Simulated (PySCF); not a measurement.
# C₃H₁₀OSi: core binding energies at several levels of theory, part 3 of 4

PySCF 2.14.0. Atoms count from 0. The steps go on from the part before.

## Step 8: Core-electron binding energies: SCAN, X2C

The job: settings as JSON, then the geometry in Å.

```
{"job": {"kind": "xps", "basis": "pcX-1"}, "charge": 0, "multiplicity": 1}
C      2.442557    -0.219447    -0.335931
Si     0.750384     0.601167    -0.417803
C     -0.606738    -0.668112    -0.043150
C     -2.000655    -0.181407    -0.420690
O     -2.251910     1.134339     0.004782
H      2.620962    -0.652197     0.661200
H      2.526869    -1.029382    -1.077318
H      3.244230     0.508087    -0.535552
H      0.709356     1.718925     0.576603
H      0.527391     1.172362    -1.783444
H     -0.377187    -1.609133    -0.572923
H     -0.559452    -0.913347     1.034463
H     -2.773150    -0.882037    -0.044010
H     -2.100272    -0.164631    -1.517772
H     -2.162253     1.161763     0.963541
```

Level: delta-SCF UKS SCAN, pcX-1 on the ionised atom, pcseg-1 elsewhere, spin-free X2C.

The program printed:

```text
ground state, core basis on atom 0 (C), 134 functions
  cycle   1  E = -485.43465229  |g| = 7.15e-01
  cycle   2  E = -485.29615744  |g| = 1.08e+00
  cycle   3  E = -485.54641433  |g| = 1.20e-01
  cycle   4  E = -485.54893381  |g| = 4.76e-02
  cycle   5  E = -485.54946249  |g| = 7.58e-03
  cycle   6  E = -485.54947655  |g| = 1.77e-03
  cycle   7  E = -485.54947903  |g| = 8.23e-04
  cycle   8  E = -485.54947962  |g| = 2.57e-04
  E(ground) = -485.59057362 Eh
hole in C 1s of atom 0
  cycle   1  E = -474.32529702  |g| = 1.50e+00
  cycle   2  E = -473.79544335  |g| = 1.69e+00
  cycle   3  E = -474.84833072  |g| = 3.13e-01
  cycle   4  E = -474.88349281  |g| = 9.96e-02
  cycle   5  E = -474.88778477  |g| = 4.08e-02
  cycle   6  E = -474.88858749  |g| = 6.53e-03
  cycle   7  E = -474.88860541  |g| = 4.45e-03
  cycle   8  E = -474.88861480  |g| = 1.64e-03
  cycle   9  E = -474.88861613  |g| = 6.67e-04
  cycle  10  E = -474.88861581  |g| = 3.61e-04
  E(ion) = -474.92856658 Eh   <S^2> = 0.7671   hole on atom = 1.000   binding energy = 290.128 eV
ground state, core basis on atom 1 (Si), 146 functions
  cycle   1  E = -485.64740927  |g| = 1.83e-01
  cycle   2  E = -485.64721989  |g| = 5.18e-02
  cycle   3  E = -485.64713320  |g| = 4.97e-02
  cycle   4  E = -485.64781341  |g| = 6.48e-03
  cycle   5  E = -485.64782026  |g| = 1.56e-03
  cycle   6  E = -485.64782050  |g| = 1.91e-04
  E(ground) = -485.64650922 Eh
hole in Si 1s of atom 1
  cycle   1  E = -416.73888852  |g| = 4.35e+00
  cycle   2  E = -416.95735214  |g| = 2.06e+00
  cycle   3  E = -417.54564542  |g| = 6.50e-01
  cycle   4  E = -417.77163847  |g| = 2.09e-01
  cycle   5  E = -417.79490946  |g| = 6.35e-02
  cycle   6  E = -417.79622124  |g| = 2.94e-02
  cycle   7  E = -417.79651601  |g| = 1.07e-02
  cycle   8  E = -417.79656410  |g| = 3.26e-03
  cycle   9  E = -417.79656936  |g| = 5.27e-04
  cycle  10  E = -417.79656986  |g| = 2.03e-04
  E(ion) = -417.80386008 Eh   <S^2> = 0.7522   hole on atom = 1.000   binding energy = 1846.093 eV
hole in Si 2p of atom 1
  cycle   1  E = -481.39466127  |g| = 1.23e+00
  cycle   2  E = -481.31718604  |g| = 1.05e+00
  cycle   3  E = -481.69178270  |g| = 2.03e-01
  cycle   4  E = -481.71516869  |g| = 6.87e-02
  cycle   5  E = -481.71694092  |g| = 3.47e-02
  cycle   6  E = -481.71744047  |g| = 7.26e-03
  cycle   7  E = -481.71745586  |g| = 3.50e-03
  cycle   8  E = -481.71746282  |g| = 4.26e-04
  E(ion) = -481.72726824 Eh   <S^2> = 0.7519   hole on atom = 1.002   binding energy = 106.648 eV
  2p3/2 = 106.437 eV   2p1/2 = 107.057 eV
ground state, core basis on atom 2 (C), 134 functions
  cycle   1  E = -485.54907096  |g| = 4.55e-02
  cycle   2  E = -485.54890369  |g| = 5.03e-02
  cycle   3  E = -485.54958660  |g| = 8.28e-03
  cycle   4  E = -485.54960101  |g| = 3.52e-03
  cycle   5  E = -485.54960447  |g| = 9.94e-04
  cycle   6  E = -485.54960516  |g| = 2.07e-04
  E(ground) = -485.59109088 Eh
hole in C 1s of atom 2
  cycle   1  E = -474.31576218  |g| = 1.51e+00
  cycle   2  E = -473.53917825  |g| = 1.88e+00
  cycle   3  E = -474.82298892  |g| = 3.98e-01
  cycle   4  E = -474.86264651  |g| = 2.56e-01
  cycle   5  E = -474.88637338  |g| = 5.28e-02
  cycle   6  E = -474.88740287  |g| = 1.17e-02
  cycle   7  E = -474.88747331  |g| = 4.47e-03
  cycle   8  E = -474.88748812  |g| = 1.50e-03
  cycle   9  E = -474.88749066  |g| = 6.17e-04
  cycle  10  E = -474.88749105  |g| = 2.72e-04
  E(ion) = -474.92786280 Eh   <S^2> = 0.7682   hole on atom = 1.000   binding energy = 290.161 eV
ground state, core basis on atom 3 (C), 134 functions
  cycle   1  E = -485.54885106  |g| = 4.33e-02
  cycle   2  E = -485.54849408  |g| = 5.59e-02
  cycle   3  E = -485.54925984  |g| = 2.93e-03
  cycle   4  E = -485.54926178  |g| = 1.49e-03
  cycle   5  E = -485.54926148  |g| = 4.75e-04
  E(ground) = -485.59012646 Eh
hole in C 1s of atom 3
  cycle   1  E = -474.25977531  |g| = 1.50e+00
  cycle   2  E = -472.55944689  |g| = 2.22e+00
  cycle   3  E = -474.66336846  |g| = 5.47e-01
  cycle   4  E = -474.77201978  |g| = 3.09e-01
  cycle   5  E = -474.80920509  |g| = 9.90e-02
  cycle   6  E = -474.81252396  |g| = 3.29e-02
  cycle   7  E = -474.81303153  |g| = 9.78e-03
  cycle   8  E = -474.81310503  |g| = 4.41e-03
  cycle   9  E = -474.81312556  |g| = 2.10e-03
  cycle  10  E = -474.81313126  |g| = 1.02e-03
  cycle  11  E = -474.81313072  |g| = 3.63e-04
  E(ion) = -474.85279685 Eh   <S^2> = 0.7723   hole on atom = 1.000   binding energy = 292.178 eV
ground state, core basis on atom 4 (O), 134 functions
  cycle   1  E = -485.54985968  |g| = 3.77e-02
  cycle   2  E = -485.54967084  |g| = 4.21e-02
  cycle   3  E = -485.55011244  |g| = 5.55e-03
  cycle   4  E = -485.55011611  |g| = 3.63e-03
  cycle   5  E = -485.55011937  |g| = 4.29e-04
  E(ground) = -485.58920907 Eh
hole in O 1s of atom 4
  cycle   1  E = -464.95937722  |g| = 2.21e+00
  cycle   2  E = -463.22050058  |g| = 2.55e+00
  cycle   3  E = -465.50070044  |g| = 6.80e-01
  cycle   4  E = -465.68770520  |g| = 3.36e-01
  cycle   5  E = -465.74720422  |g| = 9.13e-02
  cycle   6  E = -465.75110565  |g| = 2.02e-02
  cycle   7  E = -465.75133009  |g| = 7.49e-03
  cycle   8  E = -465.75135963  |g| = 2.80e-03
  cycle   9  E = -465.75136374  |g| = 9.60e-04
  cycle  10  E = -465.75136512  |g| = 2.23e-04
  E(ion) = -465.79173861 Eh   <S^2> = 0.7613   hole on atom = 1.000   binding energy = 538.717 eV
```

It took 27 s on 1 thread of AMD EPYC 7R43, shared host; peak memory 0.56 GiB.

The holes in one table. −ε is the ground-state orbital energy:

| hole | stands for | environment | ΔSCF (eV; 2p as the shell's mean) | −ε (eV) | ⟨S²⟩ |
| --- | --- | --- | --- | --- | --- |
| C1s on C0 | C0 | methyl carbon bonded to Si | 290.13 | 273.0 | 0.767 |
| Si1s on Si1 | Si1 | silicon bonded to 2 C, 2 H | 1846.09 | 1792.9 | 0.752 |
| Si2p on Si1 | Si1 | silicon bonded to 2 C, 2 H | 106.64 | 95.8 | 0.752 |
| C1s on C2 | C2 | sp3 CH2 bonded to Si | 290.16 | 273.3 | 0.768 |
| C1s on C3 | C3 | sp3 CH2 bonded to O | 292.18 | 274.8 | 0.772 |
| O1s on O4 | O4 | alcohol oxygen | 538.72 | 516.3 | 0.761 |

With the spin-orbit splitting: Si1 2p3/2 106.44, 2p1/2 107.06 eV. The table gives each 2p level as the mean over the whole 2p shell (two parts 2p3/2, one part 2p1/2), which differs a little from the single hole in the log.

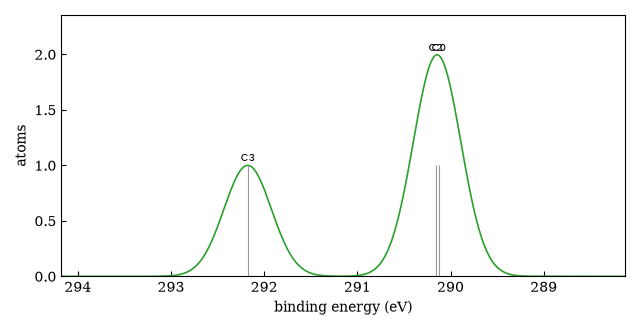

The C1s photoelectron lines, weighted by the number of atoms. Lines are broadened to a width of 0.60 eV (Gaussian).

## Step 9: Core-electron binding energies: SCAN, X2C

Settings changed since step 8:

```diff
@@ -1,2 +1,2 @@
-{"job": {"kind": "xps", "basis": "pcX-1"}, "charge": 0, "multiplicity": 1}
+{"job": {"kind": "xps", "basis": "def2-TZVP"}, "charge": 0, "multiplicity": 1}
 C      2.442557    -0.219447    -0.335931
```

With the program's defaults for keys left out, this is: delta-SCF UKS SCAN, def2-TZVP on the ionised atom, pcseg-1 elsewhere, spin-free X2C.

The program printed:

```text
ground state, core basis on atom 0 (C), 141 functions
  cycle   1  E = -485.45038815  |g| = 7.22e-01
  cycle   2  E = -485.30712337  |g| = 1.09e+00
  cycle   3  E = -485.56495766  |g| = 1.22e-01
  cycle   4  E = -485.56754671  |g| = 4.72e-02
  cycle   5  E = -485.56806946  |g| = 7.99e-03
  cycle   6  E = -485.56808695  |g| = 1.81e-03
  cycle   7  E = -485.56808801  |g| = 6.70e-04
  cycle   8  E = -485.56808713  |g| = 2.63e-04
  E(ground) = -485.60938850 Eh
hole in C 1s of atom 0
  cycle   1  E = -474.34206853  |g| = 1.46e+00
  cycle   2  E = -473.59500377  |g| = 1.67e+00
  cycle   3  E = -474.79903526  |g| = 4.40e-01
  cycle   4  E = -474.86584236  |g| = 2.54e-01
  cycle   5  E = -474.89003188  |g| = 6.50e-02
  cycle   6  E = -474.89148208  |g| = 2.53e-02
  cycle   7  E = -474.89179476  |g| = 5.11e-03
  cycle   8  E = -474.89181899  |g| = 2.41e-03
  cycle   9  E = -474.89182363  |g| = 1.08e-03
  cycle  10  E = -474.89182407  |g| = 5.22e-04
  cycle  11  E = -474.89182456  |g| = 9.91e-05
  E(ion) = -474.93173219 Eh   <S^2> = 0.7660   hole on atom = 1.000   binding energy = 290.554 eV
ground state, core basis on atom 1 (Si), 143 functions
  cycle   1  E = -485.59614153  |g| = 4.17e-02
  cycle   2  E = -485.59612050  |g| = 3.22e-02
  cycle   3  E = -485.59630275  |g| = 8.17e-03
  cycle   4  E = -485.59632326  |g| = 1.29e-03
  cycle   5  E = -485.59632216  |g| = 6.20e-04
  cycle   6  E = -485.59632147  |g| = 2.05e-04
  E(ground) = -485.59607194 Eh
hole in Si 1s of atom 1
  cycle   1  E = -416.66951659  |g| = 2.95e+00
  cycle   2  E = -416.79971751  |g| = 1.66e+00
  cycle   3  E = -417.39764459  |g| = 5.59e-01
  cycle   4  E = -417.59750878  |g| = 1.38e-01
  cycle   5  E = -417.60539944  |g| = 6.75e-02
  cycle   6  E = -417.60720896  |g| = 1.39e-02
  cycle   7  E = -417.60726537  |g| = 7.05e-03
  cycle   8  E = -417.60729031  |g| = 1.24e-03
  cycle   9  E = -417.60729066  |g| = 4.19e-04
  E(ion) = -417.61515690 Eh   <S^2> = 0.7521   hole on atom = 1.000   binding energy = 1849.855 eV
hole in Si 2p of atom 1
  cycle   1  E = -481.34352943  |g| = 1.18e+00
  cycle   2  E = -481.23897122  |g| = 9.89e-01
  cycle   3  E = -481.62579069  |g| = 2.39e-01
  cycle   4  E = -481.66012889  |g| = 6.52e-02
  cycle   5  E = -481.66142176  |g| = 3.79e-02
  cycle   6  E = -481.66200987  |g| = 7.99e-03
  cycle   7  E = -481.66203580  |g| = 2.26e-03
  cycle   8  E = -481.66203823  |g| = 4.62e-04
  E(ion) = -481.67488711 Eh   <S^2> = 0.7518   hole on atom = 1.003   binding energy = 106.701 eV
  2p3/2 = 106.490 eV   2p1/2 = 107.100 eV
ground state, core basis on atom 2 (C), 141 functions
  cycle   1  E = -485.56874828  |g| = 2.36e-02
  cycle   2  E = -485.56875122  |g| = 2.21e-02
  cycle   3  E = -485.56888789  |g| = 4.19e-03
  cycle   4  E = -485.56889210  |g| = 1.43e-03
  cycle   5  E = -485.56889343  |g| = 3.44e-04
  E(ground) = -485.61061181 Eh
hole in C 1s of atom 2
  cycle   1  E = -474.33345935  |g| = 1.47e+00
  cycle   2  E = -473.57854131  |g| = 1.75e+00
  cycle   3  E = -474.80635304  |g| = 4.42e-01
  cycle   4  E = -474.86675444  |g| = 2.57e-01
  cycle   5  E = -474.89078326  |g| = 4.85e-02
  cycle   6  E = -474.89169792  |g| = 1.31e-02
  cycle   7  E = -474.89178862  |g| = 4.13e-03
  cycle   8  E = -474.89180072  |g| = 1.74e-03
  cycle   9  E = -474.89180513  |g| = 5.83e-04
  cycle  10  E = -474.89180416  |g| = 3.10e-04
  E(ion) = -474.93205778 Eh   <S^2> = 0.7671   hole on atom = 1.000   binding energy = 290.578 eV
ground state, core basis on atom 3 (C), 141 functions
  cycle   1  E = -485.57096540  |g| = 1.87e-02
  cycle   2  E = -485.57094117  |g| = 1.93e-02
  cycle   3  E = -485.57103147  |g| = 5.08e-03
  cycle   4  E = -485.57103751  |g| = 1.68e-03
  cycle   5  E = -485.57103725  |g| = 5.97e-04
  cycle   6  E = -485.57103739  |g| = 5.28e-05
  E(ground) = -485.61234345 Eh
hole in C 1s of atom 3
  cycle   1  E = -474.28107020  |g| = 1.47e+00
  cycle   2  E = -472.55511024  |g| = 2.11e+00
  cycle   3  E = -474.64637111  |g| = 5.83e-01
  cycle   4  E = -474.78092928  |g| = 3.09e-01
  cycle   5  E = -474.81769813  |g| = 1.01e-01
  cycle   6  E = -474.82114708  |g| = 3.71e-02
  cycle   7  E = -474.82179500  |g| = 1.02e-02
  cycle   8  E = -474.82187550  |g| = 4.67e-03
  cycle   9  E = -474.82189820  |g| = 2.31e-03
  cycle  10  E = -474.82190365  |g| = 1.16e-03
  cycle  11  E = -474.82190386  |g| = 4.15e-04
  E(ion) = -474.86159747 Eh   <S^2> = 0.7715   hole on atom = 1.000   binding energy = 292.543 eV
ground state, core basis on atom 4 (O), 141 functions
  cycle   1  E = -485.59406509  |g| = 3.19e-02
  cycle   2  E = -485.59382189  |g| = 4.64e-02
  cycle   3  E = -485.59420728  |g| = 6.73e-03
  cycle   4  E = -485.59421224  |g| = 2.42e-03
  cycle   5  E = -485.59421435  |g| = 3.81e-04
  E(ground) = -485.63410763 Eh
hole in O 1s of atom 4
  cycle   1  E = -464.99420510  |g| = 2.13e+00
  cycle   2  E = -463.10275378  |g| = 2.38e+00
  cycle   3  E = -465.46031142  |g| = 7.55e-01
  cycle   4  E = -465.71776881  |g| = 3.23e-01
  cycle   5  E = -465.76874847  |g| = 1.04e-01
  cycle   6  E = -465.77397203  |g| = 2.25e-02
  cycle   7  E = -465.77425143  |g| = 8.12e-03
  cycle   8  E = -465.77428569  |g| = 2.81e-03
  cycle   9  E = -465.77429028  |g| = 9.89e-04
  cycle  10  E = -465.77429138  |g| = 2.45e-04
  E(ion) = -465.81495990 Eh   <S^2> = 0.7611   hole on atom = 1.000   binding energy = 539.306 eV
```

Run time: 30 s. Hardware: 1 thread of AMD EPYC 7R43, shared host; peak memory 0.56 GiB.

Binding energies by hole, beside the orbital energy of the ground state; the difference holds orbital relaxation and, for a density functional, its self-interaction error:

| hole | stands for | environment | ΔSCF (eV; 2p as the shell's mean) | −ε (eV) | ⟨S²⟩ |
| --- | --- | --- | --- | --- | --- |
| C1s on C0 | C0 | methyl carbon bonded to Si | 290.55 | 273.1 | 0.766 |
| Si1s on Si1 | Si1 | silicon bonded to 2 C, 2 H | 1849.85 | 1793.8 | 0.752 |
| Si2p on Si1 | Si1 | silicon bonded to 2 C, 2 H | 106.69 | 95.8 | 0.752 |
| C1s on C2 | C2 | sp3 CH2 bonded to Si | 290.58 | 273.3 | 0.767 |
| C1s on C3 | C3 | sp3 CH2 bonded to O | 292.54 | 274.8 | 0.771 |
| O1s on O4 | O4 | alcohol oxygen | 539.31 | 516.5 | 0.761 |

With the spin-orbit splitting: Si1 2p3/2 106.49, 2p1/2 107.10 eV. The table gives each 2p level as the mean over the whole 2p shell (two parts 2p3/2, one part 2p1/2), which differs a little from the single hole in the log.

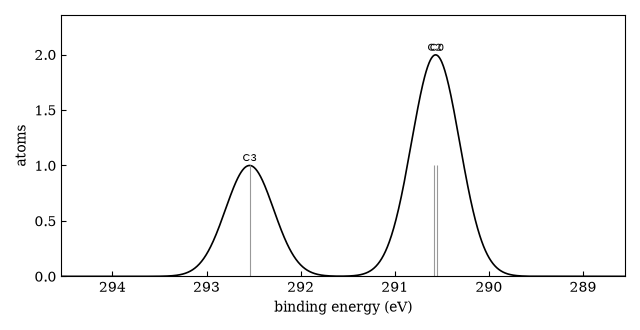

The C1s photoelectron lines, weighted by the number of atoms. Lines are broadened to a width of 0.60 eV (Gaussian).

(Part 3 of 4 ends here.)
